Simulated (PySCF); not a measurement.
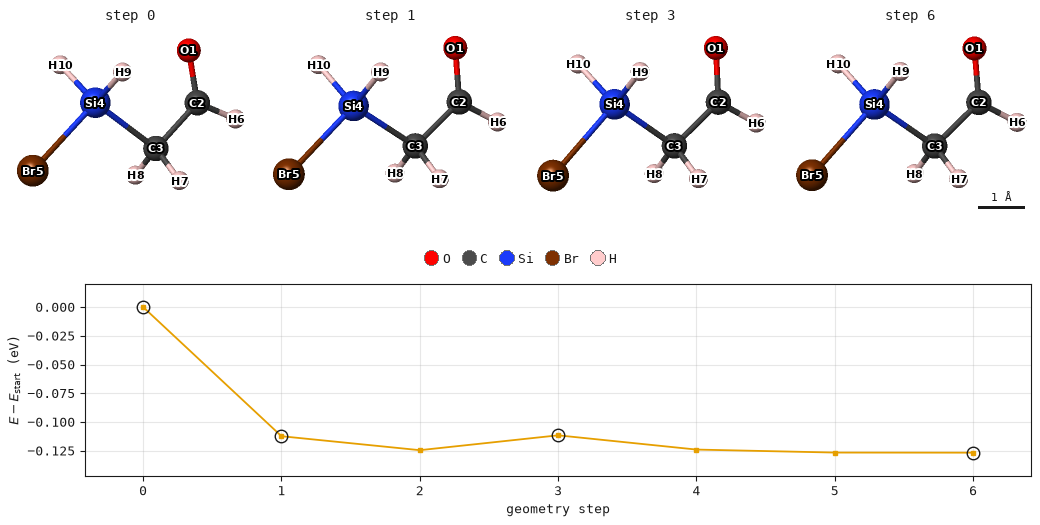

Frames of a relaxation of C2H5BrOSi, marked on the history of the run. Style: ball-and-stick. Shown at a tilt.

The start comes from GFN2-xTB. Its atoms were then displaced at random by about 0.01 Å.

All numbers below come from PBE0-D3(BJ)/def2-SVP geometry optimisation, gas phase in PySCF. 

Describe the path.

Answer. The largest move after the best rigid fit is that of O1, 0.17 Å. By element the largest moves are O 0.17 Å, Br 0.10 Å, H 0.08 Å, C 0.06 Å, Si 0.04 Å. Near-neighbour distances that change, for instance: O1–Si4 2.719 → 2.919 Å, C3–Si4 1.946 → 1.890 Å, Si4–H9 1.451 → 1.486 Å, Si4–Br5 2.202 → 2.237 Å. Bond angles that change, for instance: C2–C3–Si4 105.0° → 110.7°, H9–Si4–H10 115.8° → 111.7°, O1–C2–C3 120.6° → 122.9°. Over 6 geometry steps the energy falls by 0.127 eV. The run took 46 s on 1 thread of Arm Neoverse V1, on a shared host. From step 0 to 1: O1 moves most (0.19 Å), energy −0.112 eV. From step 1 to 3: Br5 moves most (0.12 Å), energy +0.001 eV. From step 3 to 6: O1 moves most (0.04 Å), energy −0.015 eV.

| step | E − E(0), eV |
| --- | --- |
| 0 | 0.0000 |
| 1 | -0.1124 |
| 2 | -0.1245 |
| 3 | -0.1116 |
| 4 | -0.1240 |
| 5 | -0.1266 |
| 6 | -0.1267 |
